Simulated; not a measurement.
# FH3NOSi (doublet): what the fields show

The calculation's input:

```
crystal:
  periodic: [false, false, false]
  atoms:
    - {symbol: N, position_ang: [-0.666588, 0.653637, -1.073016]}
    - {symbol: Si, position_ang: [-0.101325, -0.148845, 0.365127]}
    - {symbol: O, position_ang: [1.496118, -0.389935, 0.204503]}
    - {symbol: F, position_ang: [-0.909081, -1.519877, 0.401462]}
    - {symbol: H, position_ang: [-1.287492, 1.452870, -0.944799]}
    - {symbol: H, position_ang: [-0.297269, 0.522275, 1.662403]}
    - {symbol: H, position_ang: [1.826937, -0.638025, -0.661381]}
basis:
  gaussian: {orbitals: def2-TZVPP}
magnetization: {spin_polarized: true, initial_magnetization: 1}
hamiltonian: {xc: pbe0, dispersion: d4}
output: {orbitals: {seedname: orbitals}}
```

Launched as:

```sh
dft run in.yaml --threads 2 --pin off --events-out ev --progress --plain --max-ram 32768MiB --backend cpu
```

Geometry: PBE0-D4/def2-TZVP.

All numbers below come from UKS PBE0-D4/def2-TZVPP.

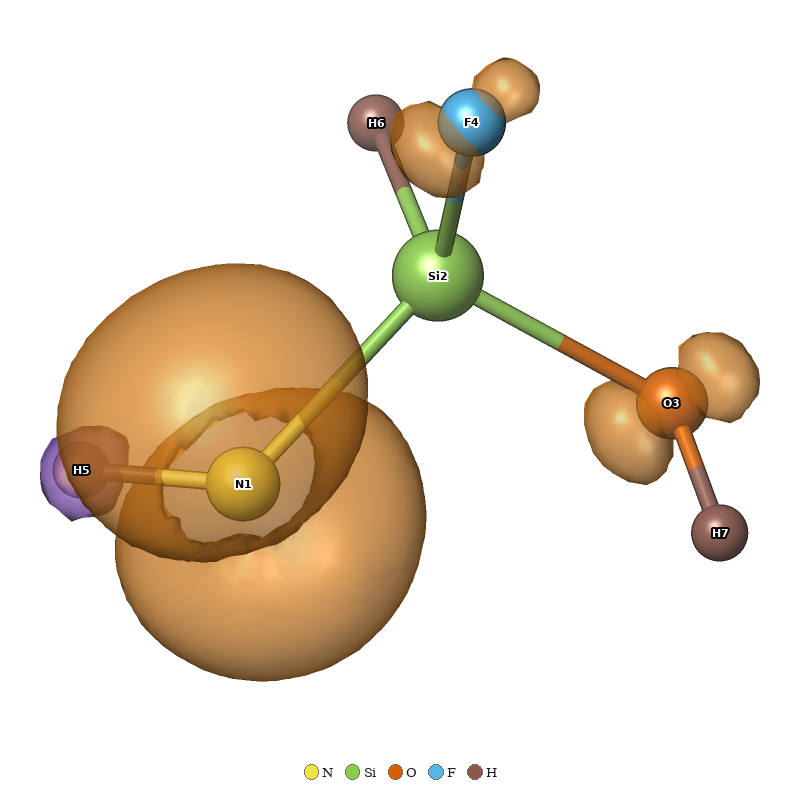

Figure 1. Isosurfaces of the spin density at +0.03 (orange) and −0.03 e/Å³ (purple), seen across its widest extent.

Question: Where is the unpaired spin?

Answer: The unpaired spin (1 electron) lies mostly on N1 (about 0.8) and Si2 (about 0.1), in electrons by Hirshfeld's partition.

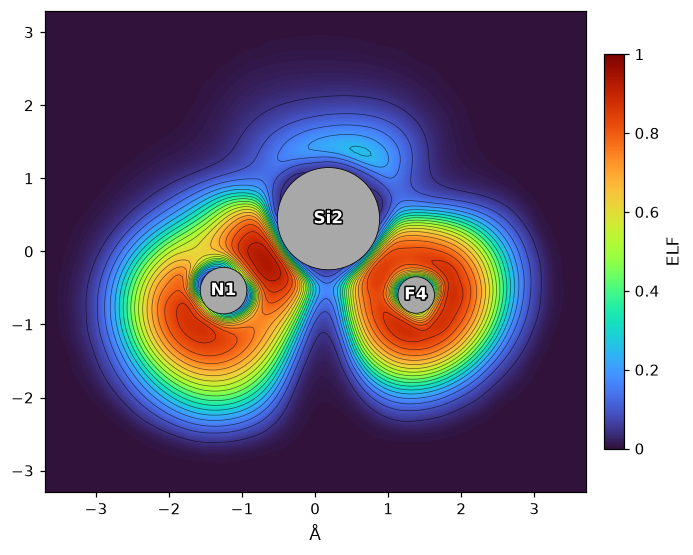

Figure 2. Electron localisation function on the plane of atoms N1, Si2 and F4. Grey discs cover the atomic cores.

Question: Read the bonding off the picture.

Answer: The plane passes through N, Si and F nuclei. Si–F (1.59 Å): the ELF peaks at about 0.85 in the valence shell of F, 0.6 Å from its nucleus, and is about 0.55 at the midpoint. Si–N (1.74 Å): the ELF peaks at about 0.95 between the atoms (a polar covalent bond). The ELF also peaks beside F4 and N1, away from the bonds: non-bonding electrons, paired or unpaired.

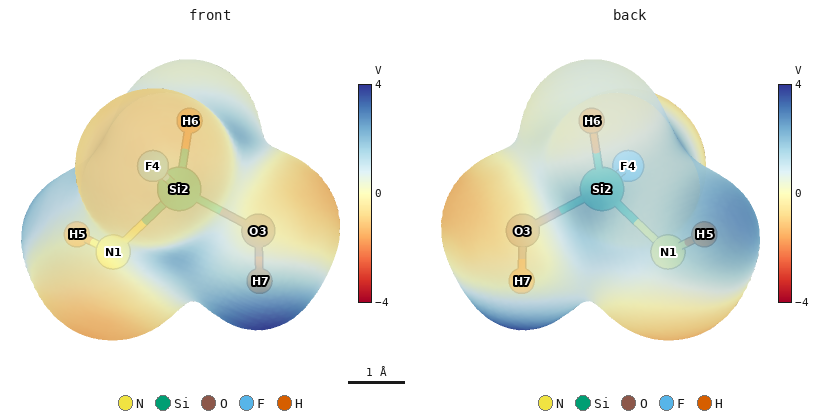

Figure 3. The electrostatic potential painted on the density surface at 0.004 e/bohr³, seen from the front and from behind; red is negative and blue positive.

Question: Describe the electrostatic potential map.

Answer: The most negative region (about −1.4 V) lies over N1, the most positive (about +3.8 V) over H7. N1 is a likely acceptor of a hydrogen bond.

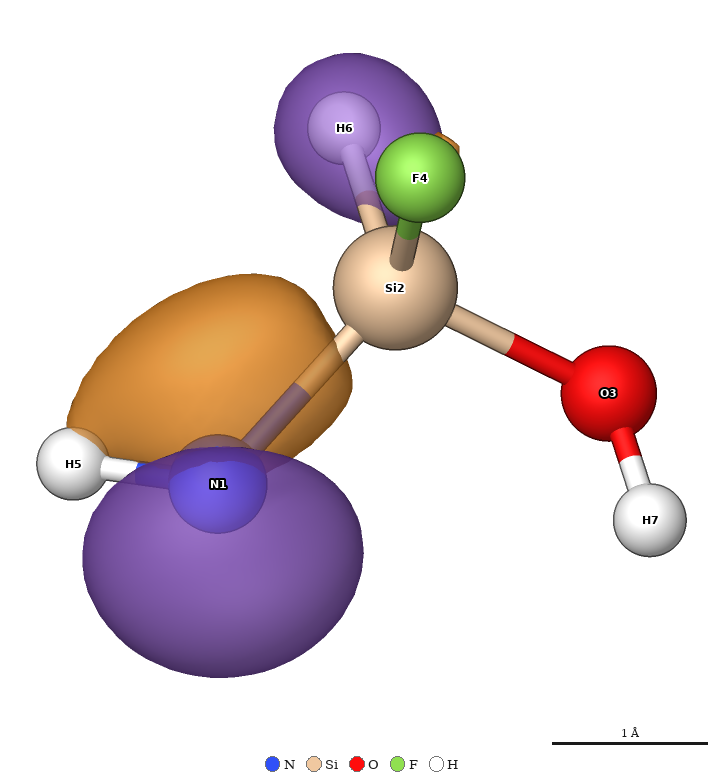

Figure 4. The HOMO (β) at ±0.2 Å⁻³ᐟ² (orange and purple are the two phases), seen across its widest extent.

Question: Where does this orbital lie, and at what energy?

Answer: It lies mainly on N1 (about 70 %), Si2 (about 15 %) and H6 (about 10 %); largely a lone pair of N1. Its energy is −8.38 eV.

The PBE0-D4/def2-TZVPP single point behind this (7 atoms in its input) needed 10 s (wall time) on 2 threads (processor not recorded). The program was a development build.
